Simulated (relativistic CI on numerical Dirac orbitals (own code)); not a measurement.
V²⁺: relativistic CI calculation

System: V²⁺.
Method: Dirac-Coulomb-Breit CI, KLI orbitals optimised for each configuration, model QED (radiative potential, 1s self-energy scaled to tabulated hydrogen-like ionisation energies), valence Slater integrals scaled by 0.7, multiplet model of core-to-valence dipole absorption in a parametric crystal field (relativistic CI on numerical Dirac orbitals, in-house).

### Input file
```
atom V  Z=23  charge=2  electrons=21
nucleus A=51  rms_radius_fm=3.6002
hamiltonian dirac-coulomb  breit=on  qed=on  c_scale=1
orbitals kli  potential=per-configuration
slater_scale 0.7
correlation none
mixing on
configurations
  [Ar] 3d3
  [He] 2s2 2p5 3s2 3p6 3d4
end
absorption L2,3 T=300 lorentz=0.4 gauss=0.3
crystal_field Oh 10Dq=11750
```

The run was one of a batch that the task file lists, launched with:
```bash
python <driver script> task.json out
```

The program writes its results to a structured record and prints no log; tables and figures of this report are taken from that record.

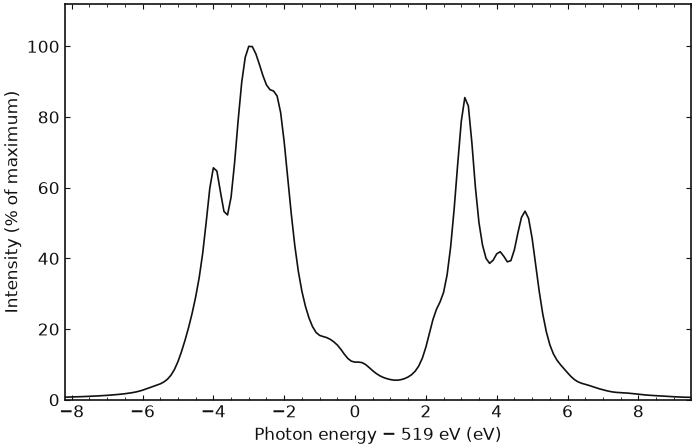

L₂,₃ X-ray absorption of V²⁺, [Ar] 3d³, in a field of Oh symmetry with 10Dq = 11,750 cm⁻¹. Multiplet model: relativistic Dirac–Coulomb–Breit theory, one configuration a step, Slater integrals scaled by 0.7, 300 K, Voigt broadening (Lorentzian 0.4 eV, Gaussian 0.3 eV full widths), computed with a radial Dirac CI code. The main maxima lie at 515.0 eV (66), 516.0 eV (100), 522.1 eV (86), 523.1 eV (42) and 523.8 eV (53), heights in % of the largest; the centroid is at 518.9 eV. The ground state has S = 1.50.

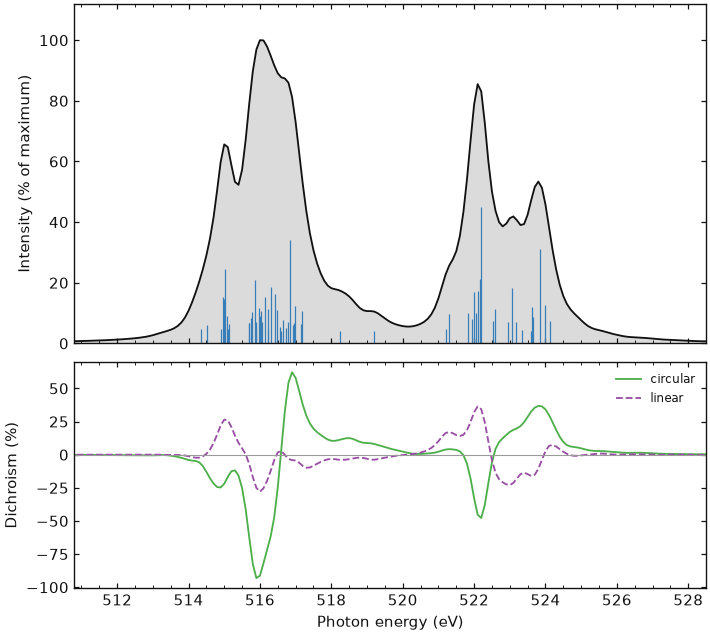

L₂,₃ X-ray absorption of V III (V²⁺), [Ar] 3d³, in a field of Oh symmetry with 10Dq = 11,750 cm⁻¹. Sticks are the strongest transitions, on a scale of their own. Dichroism is for the ground state at zero temperature, magnetised by an exchange field of 10 meV on Sz (linear: z less the mean of x and y). The ground state has S = 1.50. The circular dichroism (Δm = −1 less Δm = +1) is largest at 515.9 eV, −93 % of the isotropic maximum. The magnetised ground state has ⟨Lz⟩ = 0.05 and ⟨Sz⟩ = −1.50.

### Summary

| quantity | value |
| --- | --- |
| outcome | converged |
| hardware | 1 CPU thread, shared host |
| CPU time | 1 s |

### Remarks

Limits: free-ion energies, so absolute edge positions are off by a few eV from solids.
